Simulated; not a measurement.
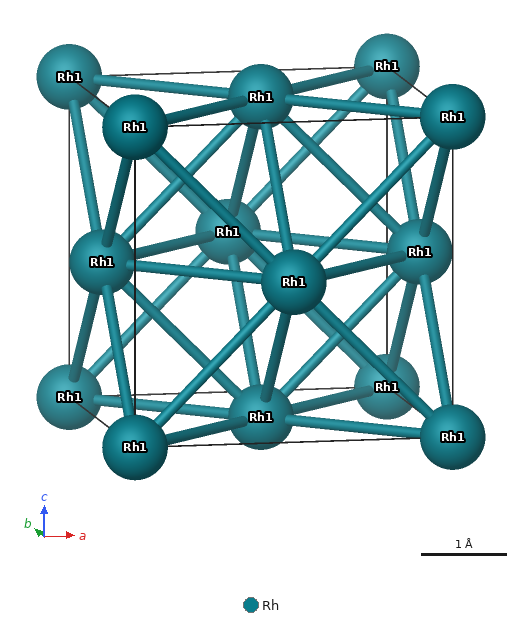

The structure (ball-and-stick view of the cell 4 times as large as that of the calculation, set on its symmetry axes, seen slightly off an axis; atoms are numbered from 1 in the order of the input). Near neighbours in the crystal (not all of them lie inside the picture): Rh has 12 Rh at 2.71 Å.

## Run report: Rh, single-point calculation

The run: single-point calculation of Rh (1 atom in the cell). Method and program: DFT PBE, scalar-relativistic, plane waves, PAW, no spin polarisation.

It belongs to a series of runs on one base structure; here: volume 14.042 Å³/atom. Figures and captions count atoms from 1; the log counts them from 0 in places.

**What the program printed**
```
Engine: dft, aarch64-unknown-linux-gnu
Pseudopotentials: kind: paw
Pseudopotential: Rh, paw, valence charge 17, recommended cutoff 420 eV (normal), Rh.paw
Functional definition: PBE
  parameter kappa = 0.804
  parameter beta = 0.06672455060314922
  exchange = pbe_x(kappa = kappa, mu = beta*pi^2/3)
  correlation = pbe_c(beta = beta)
Crystal: 1 atoms, lattice volume = 14.042 Å³
Basis set: ecut = 600 eV, 459 PW (Γ), exchange–correlation on 50×50×50 points (8 copies of the dense FFT grid, shifted against one another)
Bands: 13, of which v1, the nominal top of the filled ones, is band 9 counted from 1 (8 counted from 0)
Symmetry: 48 space group operations
Space group: Fm-3m (ITA 225), of the structure as read, at distance tolerance 2.4e-5 Å
k-points: 195 of 5832
Non-local potential: Rh, projectors of the file, l = 0: 3, l = 1: 2, l = 2: 2, l = 3: 1
PAW form: soft (Blöchl's): semilocal exchange-correlation on the pseudo side does not see the compensation charge
PAW one-centre angular grid: Rh, 590 points (default); XC on 64 Gauss nodes
Initial density: superposition of atomic densities (neutral atoms: chi_scale 0, normalization atom), corrected by the library's trained network
Initial wavefunctions: pseudopotential atomic-orbital guess
Functional: x = pbe(κ = 0.804, μ = 0.2195149727645171), c = pbe(β = 0.06672455060314922)
SCF iter   1: F=—  HF=-6402.891610 eV  |F-HF|=—  |Δ(HF+E_count)|=         —  Δρ=2.86e-3  dr2=1.96e-4  ethr=1.77e-3  ⟨swp⟩=5.3  Hψ=14456  notcnv=0
preconditioner: auto → none  [metal: Δε(μ)=0.008 eV  Ē_g=13.789 eV  σ=0.050 eV  W_gap=0.09  n_scr=0 (ndim 8)  ℏωp=29.7 eV  f_vac=0.000  D(μ)=1.39/eV (n_scr^D=14)]
SCF iter   2: F=—  HF=-6402.891883 eV  |F-HF|=—  |Δ(HF+E_count)|=   2.73e-4  Δρ=1.44e-3  dr2=4.32e-5  ethr=1.15e-6  ⟨swp⟩=2.6  Hψ=5941  notcnv=0
SCF iter   3: F=—  HF=-6402.891896 eV  |F-HF|=—  |Δ(HF+E_count)|=   1.33e-5  Δρ=4.69e-4  dr2=1.79e-5  ethr=2.54e-7  ⟨swp⟩=2.0  Hψ=4105  notcnv=0
SCF iter   4: F=—  HF=-6402.891894 eV  |F-HF|=—  |Δ(HF+E_count)|=   2.35e-6  Δρ=7.54e-5  dr2=1.74e-7  ethr=1.05e-7  ⟨swp⟩=2.2  Hψ=3461  notcnv=0
iter 5 did not close the SCF: its close was put off for the readings that it lacked (scf_convergence_deferred on its scf_iter line)
SCF iter   5: F=-6402.891894 eV  HF=-6402.891894 eV  |F-HF|=4.07e-10  |Δ(HF+E_count)|=   1.33e-7  Δρ=1.53e-5  dr2=6.86e-9  ethr=1.02e-9  ⟨swp⟩=2.7  Hψ=3549  notcnv=0
SCF iter   6: F=-6402.891894 eV  HF=-6402.891894 eV  |F-HF|=7.64e-11  |Δ(HF+E_count)|=   1.18e-9  Δρ=1.95e-6  dr2=1.24e-10  ethr=4.03e-11  ⟨swp⟩=2.3  Hψ=8814  notcnv=0
SCF 1 converged in 6 iterations: F = -6402.891894 eV  dr2 = 1.24e-10
  greatest PAW one-centre occupation: 1.000 electrons in one spin orbital (limit 2), on the Rh atom at site 0 (counted from 0), in its partial waves of l = 0
```

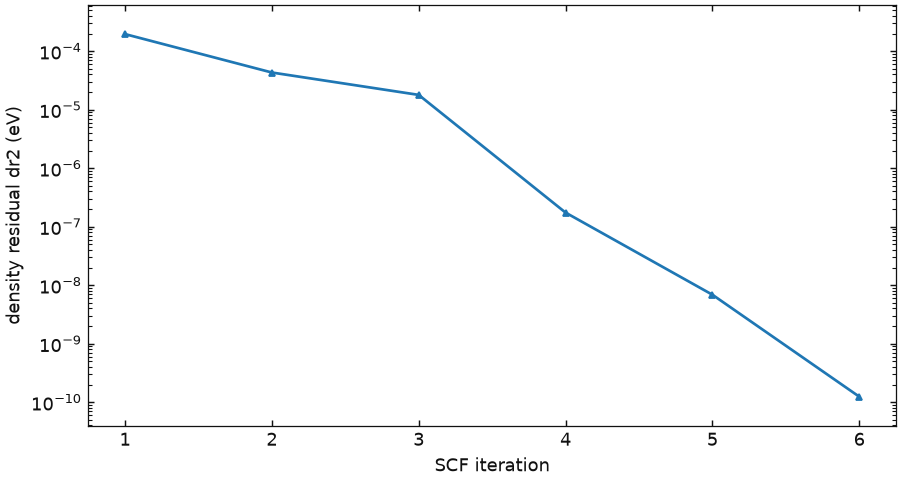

Convergence of the self-consistent field: density residual dr2 against the SCF iteration. The residual falls at every step.

```
SCF converged after 6 iterations
Free energy (F): -6402.891894 eV
Harris-Foulkes:  -6402.891894 eV  (|F-HF|=7.64e-11)
Internal energy: -6402.890152 eV  (E = F + TS)
E sigma→0 (E₀):  -6402.891023 eV
Entropy (-TS):   -0.001742 eV (-1.742 meV/atom)
Fermi energy:    21.800091 eV
--- Per-component energies (eV) ---
  E_band       = -94.172844
  E_kinetic    = 572.838857
  E_local      = -1588.947813  (includes V_loc(G=0)·N_el)
  E_nonlocal   = 354.444780
  E_hartree    = 558.434860
  E_xc         = -221.780032
  E_vxc        = -278.407717  (∫ρ·V_xc dr)
  E_paw        = -3586.824344  (= ΣΔE_a)
  E_vpaw       = -270.970770  (= ΣTr[D̂ρ^β])
  E_aug_tail   = 0.000034  (compensation charges beyond the density's cutoff)
  E_ewald      = -2491.056493
  E_smearing   = -0.001742  (= −TS)
  E_closure    = 0.000000  (closes the sum)
  Σ components = -6402.891894   (vs F -6402.891894, Δ=0.00e0)
--- Forces (eV/Å), atoms counted from 1 ---
  atom   1  Rh    -0.00000000    -0.00000000    -0.00000000
  max |Σ_I F_I| component: 1.31e-31 eV/Å
--- Stress (GPa, compression-positive) ---
       -0.036553       0.000000      -0.000000
       -0.000000      -0.036553       0.000000
        0.000000      -0.000000      -0.036553
  P = ⅓ Tr σ = -0.0366 GPa (-0.366 kbar)
--- Band table (eV; the first three rows and the last of 195) ---
  k-point 0: bands = ["-57.0351", "-24.5267", "-24.5267", "-24.5267", "13.9822", "18.8071", "18.8071", "18.8071", "20.8233", "20.8233", "37.6130", "42.8354", "42.8354"]
  k-point 1: bands = ["-57.0320", "-24.5479", "-24.5296", "-24.5296", "14.1044", "18.7539", "18.8547", "18.8547", "20.7970", "20.7970", "37.7842", "42.1802", "43.0088"]
  k-point 2: bands = ["-57.0231", "-24.6087", "-24.5379", "-24.5379", "14.4554", "18.6204", "18.9791", "18.9791", "20.7408", "20.7408", "38.2400", "40.7918", "43.5127"]
  k-point 194: bands = ["-56.8980", "-25.0093", "-24.9413", "-24.7842", "16.8743", "17.6801", "18.5722", "20.6942", "22.7421", "30.5001", "31.9727", "32.8472", "34.2487"]
```

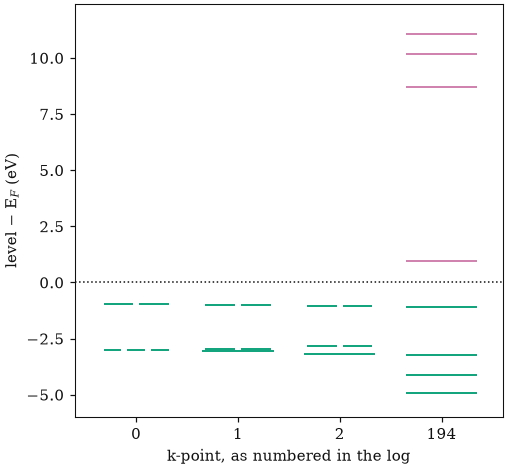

Kohn–Sham levels near the Fermi level (dotted) at the few k-points that the log prints; levels within 0.02 eV of each other stand side by side. The system is metallic on the full mesh.

The run was set up as follows.

**The input**
```yaml
crystal:
  lattice:
    - [0.0, 1.9148393772, 1.9148393772]
    - [1.9148393772, 0.0, 1.9148393772]
    - [1.9148393772, 1.9148393772, 0.0]
  atoms:
    - { symbol: Rh, position: [0.0, 0.0, 0.0] }
basis:
  ecutwfc: 600
  ecutrho_ratio: 5
kpoints:
  mp_grid: { grid: [18, 18, 18] }
hamiltonian:
  xc: pbe
scf:
  occupations: { method: gaussian, width: 0.05 }
output:
  forces: true
  stress: true
  eigenvalues: true
```

**Key numbers**

```json
{"quantity": "outcome", "value": "converged"}
{"quantity": "space group (tolerance 0.01 Å)", "value": "Fm-3m (225)"}
{"quantity": "electrons treated", "value": "17"}
{"quantity": "free energy", "value": "−6402.8919 eV"}
{"quantity": "Fermi energy", "value": "21.800 eV"}
{"quantity": "gap on the k-point mesh", "value": "none (metallic)"}
{"quantity": "pressure", "value": "−0.04 GPa"}
{"quantity": "largest force (length of the vector)", "value": "under 0.001 eV/Å"}
{"quantity": "hardware", "value": "2 threads of an Arm (aarch64) CPU, shared host"}
{"quantity": "wall time", "value": "1.8 s (CPU time 3.4 s)"}
{"quantity": "peak memory", "value": "0.33 GiB"}
```
